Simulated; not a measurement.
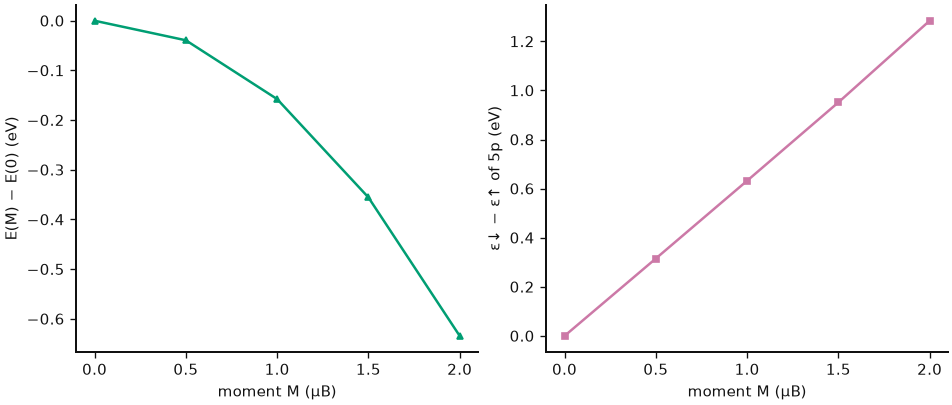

For Sn in [Kr] 4d10 5s2 5p2, the spin moment of the 5p shell is fixed at a series of values. Computed with the in-house radial solver: non-relativistic Kohn-Sham, PBE, spin-polarised, spherical densities, point nucleus. The plot shows the energy and the exchange splitting.

Describe both curves.

The energy falls with the moment, to −0.634 eV at M = 2 μB, the largest moment run, in line with Hund's first rule (at fractional spins the functional's fractional-spin error adds to the fall). A fit E = −I M²/4 gives an exchange integral I of about 0.63 eV, and the exchange splitting grows nearly in proportion to M, to 1.28 eV (0.64 eV per μB).

Timing: 5 timed runs behind this needed 0.23 to 0.24 s of wall time each (median 0.23 s), on one thread (processor not recorded).
